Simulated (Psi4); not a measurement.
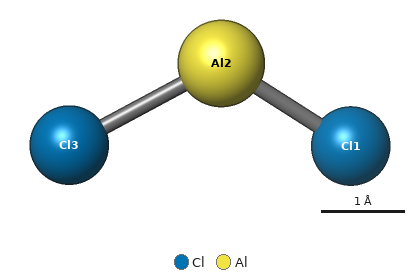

The structure as given in the input (ball-and-stick view, seen at a tilt; atoms are numbered from 1 in the order of the input). Sticks mark near contacts.

## Excited-state calculation of AlCl2

The run: excited-state calculation of AlCl2, multiplicity 2. Method and program: TDDFT (B97-3)/6-31G**, UKS (Psi4 1.11).

A bond length was changed on purpose from its optimised value.

**Input (input.inp)**
```python
memory 1600 MB

molecule system {
  0 2
  Cl
  Al 1 1.8917
  Cl 2 2.101932 1 118.88417
  symmetry c1
}

set {
  basis 6-31G**
  reference uks
  scf_type df
  save_jk true
}

from psi4.driver.procrouting.response.scf_response import tdscf_excitations
e, wfn = energy('b97-3', return_wfn=True)
states = tdscf_excitations(wfn, states=3, tda=False)
print_variables()
```

Launch command:
```bash
psi4 input.inp input.out -n 1
```

**Output**
```
Psi4 1.11 release

   => Loading Basis Set <=

    Name: 6-31G**
    Role: ORBITAL
    Keyword: BASIS

         ---------------------------------------------------------
                                   SCF
                              UKS Reference
                        1 Threads,   1525 MiB Core
         ---------------------------------------------------------

  ==> Geometry <==

    Molecular point group: c1
    Full point group: Cs

    Geometry (in Angstrom), charge = 0, multiplicity = 2:

       Center              X                  Y                   Z               Mass
    ------------   -----------------  -----------------  -----------------  -----------------
         CL          -0.664040851325     1.575497944881     0.000000000000    34.968852682000
         AL          -0.664040851325    -0.316202055119     0.000000000000    26.981538530000
         CL           1.176406640916    -1.331520311099     0.000000000000    34.968852682000

  Running in c1 symmetry.

  Rotational constants: A =      0.84689  B =      0.08132  C =      0.07420 [cm^-1]
  Rotational constants: A =  25389.16972  B =   2437.89530  C =   2224.31426 [MHz]
  Nuclear repulsion =  161.908914915565674

  Charge       = 0
  Multiplicity = 2
  Electrons    = 47
  Nalpha       = 24
  Nbeta        = 23

  ==> Algorithm <==

  SCF Algorithm Type is DF.
  DIIS enabled.
  MOM disabled.
  Fractional occupation disabled.
  Guess Type is SAD.
  Energy threshold   = 1.00e-06
  Density threshold  = 1.00e-06
  Integral threshold = 1.00e-12

  ==> Primary Basis <==

  Basis Set: 6-31G**
    Blend: 6-31G**
    Number of shells: 24
    Number of basis functions: 57
    Number of Cartesian functions: 57
    Spherical Harmonics?: false
    Max angular momentum: 2

  ==> DFT Potential <==

   => LibXC <=

    Version 7.1.2

   => Composite Functional: B97-3 <=

    B97-3 Hyb-GGA Exchange-Correlation Functional

    Deriv               =              1
    GGA                 =           TRUE
    Meta                =          FALSE

    Exchange Hybrid     =           TRUE
    MP2 Hybrid          =          FALSE

   => Exchange-Correlation Functionals <=

    1.0000       Becke 97-3

   => Exact (HF) Exchange <=

    0.2693               HF

   => LibXC Density Thresholds  <==

    XC_HYB_GGA_XC_B97_3:  1.00E-14

   => Molecular Quadrature <=

    Radial Scheme          =       TREUTLER
    Pruning Scheme         =           NONE
    Nuclear Scheme         =       TREUTLER

    Blocking Scheme        =         OCTREE
    BS radius alpha        =              1
    Pruning alpha          =              1
    Radial Points          =             75
    Spherical Points       =            302
    Total Points           =          64212
    Total Blocks           =            568
    Max Points             =            256
    Max Functions          =             55
    Weights Tolerance      =       1.00E-15

   => Loading Basis Set <=

    Name: (6-31G** AUX)
    Role: JKFIT
    Keyword: DF_BASIS_SCF

  ==> Integral Setup <==

  DFHelper Memory: AOs need 0.011 GiB; user supplied 1.035 GiB.
  SCF_SUBTYPE=INCORE selected. In-core MEM_DF algorithm will be used.
  Using in-core AOs.

  ==> MemDFJK: Density-Fitted J/K Matrices <==

    J tasked:                   Yes
    K tasked:                   Yes
    wK tasked:                   No
    Memory [MiB]:              1059
    Algorithm:                 Core
    Schwarz Cutoff:           1E-12
    Mask sparsity (%):       2.5239
    Fitting Condition:        1E-10

   => Auxiliary Basis Set <=

  Basis Set: (6-31G** AUX)
    Blend: CC-PVDZ-JKFIT
    Number of shells: 108
    Number of basis functions: 390
    Number of Cartesian functions: 390
    Spherical Harmonics?: false
    Max angular momentum: 3

  Cached 100.0% of DFT collocation blocks in 0.083 [GiB].

  Minimum eigenvalue in the overlap matrix is 1.0200968595E-02.
  Reciprocal condition number of the overlap matrix is 1.9396927179E-03.
    Using symmetric orthogonalization.

  ==> Pre-Iterations <==

  SCF Guess: Superposition of Atomic Densities via on-the-fly atomic UHF (no occupation information).

   -------------------------
    Irrep   Nso     Nmo
   -------------------------
     A         57      57
   -------------------------
    Total      57      57
   -------------------------

  ==> Iterations <==

                           Total Energy        Delta E     RMS |[F,P]|

   @DF-UKS iter SAD: -1162.61300967005673   -1.16261e+03   0.00000e+00
   @DF-UKS iter   1: -1162.66599171478333   -5.29820e-02   5.46400e-03 DIIS/ADIIS
   @DF-UKS iter   2: -1162.68269133139211   -1.66996e-02   4.64927e-03 DIIS/ADIIS
   @DF-UKS iter   3: -1162.72235296748750   -3.96616e-02   5.99376e-04 DIIS/ADIIS
   @DF-UKS iter   4: -1162.72309738233571   -7.44415e-04   1.07039e-04 DIIS/ADIIS
   @DF-UKS iter   5: -1162.72313035351272   -3.29712e-05   1.81972e-05 DIIS
   @DF-UKS iter   6: -1162.72313115471297   -8.01200e-07   6.23782e-06 DIIS
   @DF-UKS iter   7: -1162.72313124766265   -9.29497e-08   2.64307e-06 DIIS
   @DF-UKS iter   8: -1162.72313126502308   -1.73604e-08   7.61280e-07 DIIS
  Energy and wave function converged.

  ==> Post-Iterations <==

   Electrons on quadrature grid:
      Nalpha   =   23.9999983827 ; deviation = -1.617e-06
      Nbeta    =   22.9999984208 ; deviation = -1.579e-06
      Ntotal   =   46.9999968035 ; deviation = -3.196e-06

   @Spin Contamination Metric:   1.400985370E-03
   @S^2 Expected:                7.500000000E-01
   @S^2 Observed:                7.514009854E-01
   @S   Expected:                5.000000000E-01
   @S   Observed:                5.000000000E-01

    Orbital Energies [Eh]
    ---------------------

    Alpha Occupied:

       1A   -101.799574     2A   -101.779912     3A    -56.285817
       4A     -9.583757     5A     -9.559092     6A     -7.305837
       7A     -7.301655     8A     -7.301110     9A     -7.281960
      10A     -7.277238    11A     -7.276768    12A     -4.267340
      13A     -2.789764    14A     -2.789257    15A     -2.787199
      16A     -0.887222    17A     -0.841536    18A     -0.478009
      19A     -0.412804    20A     -0.390212    21A     -0.389022
      22A     -0.348448    23A     -0.342695    24A     -0.232386

    Alpha Virtual:

      25A     -0.050865    26A      0.039552    27A      0.043952
      28A      0.125451    29A      0.173173    30A      0.183205
      31A      0.232110    32A      0.341389    33A      0.371134
      34A      0.394608    35A      0.405333    36A      0.409754
      37A      0.466776    38A      0.472606    39A      0.501686
      40A      0.528974    41A      0.579771    42A      0.599990
      43A      0.616633    44A      0.737834    45A      0.860760
      46A      0.867645    47A      0.889987    48A      0.895350
      49A      0.934557    50A      0.966941    51A      1.025530
      52A      1.074642    53A      1.257959    54A      1.405598
      55A      2.067723    56A      4.274346    57A      4.294113

    Beta Occupied:

       1A   -101.798803     2A   -101.779021     3A    -56.282830
       4A     -9.582868     5A     -9.558065     6A     -7.303696
       7A     -7.301226     8A     -7.300128     9A     -7.279297
      10A     -7.276684    11A     -7.275738    12A     -4.262715
      13A     -2.786904    14A     -2.785499    15A     -2.781628
      16A     -0.882041    17A     -0.835676    18A     -0.467319
      19A     -0.403512    20A     -0.388247    21A     -0.381807
      22A     -0.346918    23A     -0.339450

    Beta Virtual:

      24A     -0.129125    25A     -0.034309    26A      0.038847
      27A      0.047974    28A      0.118300    29A      0.170280
      30A      0.186806    31A      0.245545    32A      0.350611
      33A      0.379931    34A      0.409635    35A      0.432210
      36A      0.444504    37A      0.466894    38A      0.472935
      39A      0.503323    40A      0.531092    41A      0.577345
      42A      0.601266    43A      0.629909    44A      0.747452
      45A      0.863141    46A      0.869866    47A      0.892373
      48A      0.897620    49A      0.946529    50A      0.972028
      51A      1.034440    52A      1.080373    53A      1.264233
      54A      1.411448    55A      2.079502    56A      4.276975
      57A      4.297252

    Final Occupation by Irrep:
              A
    DOCC [    23 ]
    SOCC [     1 ]
    NA   [    24 ]
    NB   [    23 ]

  @DF-UKS Final Energy: -1162.72313126502308

   => Energetics <=

    Nuclear Repulsion Energy =            161.9089149155656742
    One-Electron Energy =               -1930.6800295925609134
    Two-Electron Energy =                 661.4253219782584665
    DFT Exchange-Correlation Energy =     -55.3773385662865252
    Empirical Dispersion Energy =           0.0000000000000000
    VV10 Nonlocal Energy =                  0.0000000000000000
    Total Energy =                      -1162.7231312650230848

  UHF NO Occupations:
  HONO-2 :   22  A 1.9997854
  HONO-1 :   23  A 1.9995987
  HONO-0 :   24  A 1.0000000
  LUNO+0 :   25  A 0.0004013
  LUNO+1 :   26  A 0.0002146
  LUNO+2 :   27  A 0.0000461
  LUNO+3 :   28  A 0.0000106

Computation Completed

Properties will be evaluated at   0.000000,   0.000000,   0.000000 [a0]

Properties computed using the SCF density matrix

 Multipole Moments:

 ------------------------------------------------------------------------------------
     Multipole            Electronic (a.u.)      Nuclear  (a.u.)        Total (a.u.)
 ------------------------------------------------------------------------------------

 L = 1.  Multiply by 2.5417464519 to convert [e a0] to [Debye]
 Dipole X            :         -0.7695067            0.1468078           -0.6226989
 Dipole Y            :          0.0301254            0.0699067            0.1000321
 Dipole Z            :          0.0000000            0.0000000            0.0000000
 Magnitude           :                                                    0.6306824

 ------------------------------------------------------------------------------------

	total time  =          1 seconds =       0.02 minutes

******************************************************************************************
**********                               WARNING                                **********
**********       The names of excited state variables changed between 1.5       **********
**********     and 1.6. For a quick solution, remove the symmetry specifier     **********
**********   from the variable name. For full details, see 'Notes on Psivars'   **********
**********                        in the documentation.                         **********
******************************************************************************************

         ---------------------------------------------------------
                         TDSCF excitation energies
         ---------------------------------------------------------

  ==> Options <==

     Residual threshold  : 1.0000e-04
     Initial guess       : denominators
     Reference           : UHF
     Solver type         : RPA (Hamiltonian)

  ==> Requested Excitations <==

      3 singlet states with A symmetry

  ==> Seeking the lowest 3 singlet states with A symmetry

                        Generalized Hamiltonian Solver

  ==> Options <==

    Max number of iterations        = 60
    Eigenvector tolerance           = 1.0000e-04
    Max number of expansion vectors = 600

  => Iterations <=
                              Max[D[value]]     Max[|R|]   # vectors
  HamiltonianSolver iter   1:   1.64000e-01  1.16171e-01     12
  HamiltonianSolver iter   2:   5.23889e-03  3.62187e-02     18
  HamiltonianSolver iter   3:   3.14548e-04  6.00262e-03     24
  HamiltonianSolver iter   4:   1.14518e-05  1.56909e-03     30
  HamiltonianSolver iter   5:   5.50184e-07  4.78655e-04     36
  HamiltonianSolver iter   6:   5.62634e-08  1.14664e-04     42
  HamiltonianSolver iter   7:   3.53653e-09  3.24061e-05     44      Converged

******************************************************************************************
**********                               WARNING                                **********
**********  Length-gauge rotatory strengths are **NOT** gauge-origin invariant  **********
******************************************************************************************

                                    Excitation Energy         Total Energy        Oscillator Strength             Rotatory Strength
     #   Sym: GS->ES (Trans)        au              eV              au          au (length)    au (velocity)    au (length)    au (velocity)
    ---- -------------------- --------------- --------------- --------------- --------------- --------------- --------------- ---------------
     1        A->A (1 A)       0.12074         3.28554        -1162.60239      0.0583          0.0597         -0.0000         -0.0000
     2        A->A (1 A)       0.15689         4.26924        -1162.56624      0.0013          0.0007          0.0000          0.0000
     3        A->A (1 A)       0.16173         4.40097        -1162.56140      0.0039          0.0028         -0.0000         -0.0000

Contributing excitations and de-excitations
Only contributions with abs(coeff) > 1.00e-01 will be printed:

Excited State    1 (1 A):   0.12074 au   377.36 nm f = 0.0583
Alpha orbitals:
  Sums of squares: Xssq =  9.913028e-01; Yssq =  9.987483e-04; Xssq - Yssq =  9.903040e-01
     24a (a) ->  25a (a)   -0.994343 (98.872%)
Beta orbitals:
  Sums of squares: Xssq =  1.163493e-02; Yssq =  1.938967e-03; Xssq - Yssq =  9.695961e-03

Excited State    2 (1 A):   0.15689 au   290.41 nm f = 0.0013
Alpha orbitals:
  Sums of squares: Xssq =  2.200163e-03; Yssq =  3.376670e-04; Xssq - Yssq =  1.862496e-03
Beta orbitals:
  Sums of squares: Xssq =  9.986087e-01; Yssq =  4.711550e-04; Xssq - Yssq =  9.981375e-01
     21a (b) ->  24a (b)   -0.111359 ( 1.240%)
     23a (b) ->  24a (b)   -0.988411 (97.696%)

Excited State    3 (1 A):   0.16173 au   281.72 nm f = 0.0039
Alpha orbitals:
  Sums of squares: Xssq =  4.152009e-03; Yssq =  3.360082e-04; Xssq - Yssq =  3.816001e-03
Beta orbitals:
  Sums of squares: Xssq =  9.964254e-01; Yssq =  2.414448e-04; Xssq - Yssq =  9.961840e-01
     22a (b) ->  24a (b)    0.993524 (98.709%)

******************************************************************************************
**********                               WARNING                                **********
**********       The names of excited state variables changed between 1.5       **********
**********     and 1.6. For a quick solution, remove the symmetry specifier     **********
**********   from the variable name. For full details, see 'Notes on Psivars'   **********
**********                        in the documentation.                         **********
******************************************************************************************

  Variable Map:
  ----------------------------------------------------------------------------
  "CURRENT ENERGY"              =>   -1162.723131265023
  "CURRENT REFERENCE ENERGY"    =>   -1162.723131265023
  "DD SOLVATION ENERGY"         =>       0.000000000000
  "DFT FUNCTIONAL TOTAL ENERGY" =>   -1162.723131265023
  "DFT TOTAL ENERGY"            =>   -1162.723131265023
  "DFT VV10 ENERGY"             =>       0.000000000000
  "DFT XC ENERGY"               =>     -55.377338566287
  "GRID ELECTRONS ALPHA"        =>      23.999998382716
  "GRID ELECTRONS BETA"         =>      22.999998420828
  "GRID ELECTRONS TOTAL"        =>      46.999996803544
  "NUCLEAR REPULSION ENERGY"    =>     161.908914915566
  "ONE-ELECTRON ENERGY"         =>   -1930.680029592561
  "PCM POLARIZATION ENERGY"     =>       0.000000000000
  "PE ENERGY"                   =>       0.000000000000
  "SCF ITERATION ENERGY"        =>   -1162.723131265023
  "SCF ITERATIONS"              =>       8.000000000000
  "SCF TOTAL ENERGY"            =>   -1162.723131265023
  "TWO-ELECTRON ENERGY"         =>     661.425321978258
  "XC GRID RADIAL POINTS"       =>      75.000000000000
  "XC GRID SPHERICAL POINTS"    =>     302.000000000000
  "XC GRID TOTAL POINTS"        =>   64212.000000000000

  Array Variable Map:
  ----------------------------------------------------------------------------
  "CURRENT DIPOLE"              =>      -0.622698855583 ... 0.000000000000 1 by 3
  "SCF DIPOLE"                  =>      -0.622698855583 ... 0.000000000000 1 by 3
  "SCF TOTAL ENERGIES"          =>   -1162.613009670057 ... -1162.723131265023 1 by 9

    Psi4 run time: 0:00:06.14
```

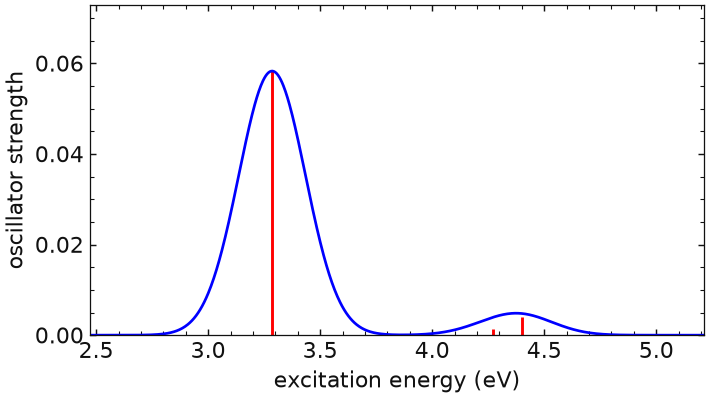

Computed excitations as sticks (degenerate states added up, dark ones marked on the axis), with a Gaussian envelope of 0.35 eV full width at half maximum, scaled to the tallest. Of the 3 states the lowest lies at 3.29 eV (f = 0.058); the strongest line is at 3.29 eV, or 377 nm (f = 0.058).

**Results in brief**

```csv
quantity,value
outcome,converged
total energy,−1162.723131 hartree
basis functions,57
⟨S²⟩,0.751
dipole moment,1.60 D
lowest excitation,3.29 eV
hardware,"1 thread of Intel Xeon (Granite Rapids), 16 GiB of memory available, shared host"
wall time,7.2 s
peak memory,0.3 GiB
```
